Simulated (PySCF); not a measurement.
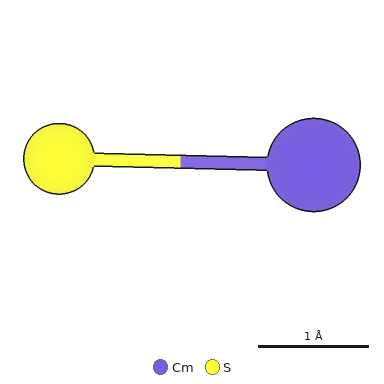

A diatomic species, drawn at its MP2/ANO-RCC-VDZP (ROHF) bond length. Charge 0, multiplicity 9. Singly occupied orbitals: π↑↑ δ↑↑ φ↑↑ σ↑↑. Program: PySCF 2.14.0; spin-free X2C-1e, Gaussian nucleus.

Give the equilibrium distance, the harmonic wavenumber and the dissociation energy to ground-configuration atoms with BLYP/ANO-RCC-VDZP (UKS); HF/ANO-RCC-VDZP (ROHF); M06-L/ANO-RCC-VDZP (UKS); MP2/ANO-RCC-VDZP (ROHF); PBE/ANO-RCC-VDZP (UKS); PBE0/ANO-RCC-VDZP (UKS); SCS-MP2/ANO-RCC-VDZP (ROHF); r2SCAN/ANO-RCC-VDZP (UKS).

The species is CmS.

| level | r_e (Å) | ω_e (cm⁻¹) | D_e (eV) |
| --- | --- | --- | --- |
| BLYP/ANO-RCC-VDZP (UKS) | 2.367 | 412 | 5.42 |
| HF/ANO-RCC-VDZP (ROHF) | 2.376 | 453 | 3.19 |
| M06-L/ANO-RCC-VDZP (UKS) | 2.351 | 435 | 5.47 |
| MP2/ANO-RCC-VDZP (ROHF) | 2.318 | 463 | 5.05 |
| PBE/ANO-RCC-VDZP (UKS) | 2.339 | 430 | 5.87 |
| PBE0/ANO-RCC-VDZP (UKS) | 2.329 | 452 | 5.40 |
| SCS-MP2/ANO-RCC-VDZP (ROHF) | 2.335 | 455 | 4.72 |
| r2SCAN/ANO-RCC-VDZP (UKS) | 2.334 | 445 | 5.74 |
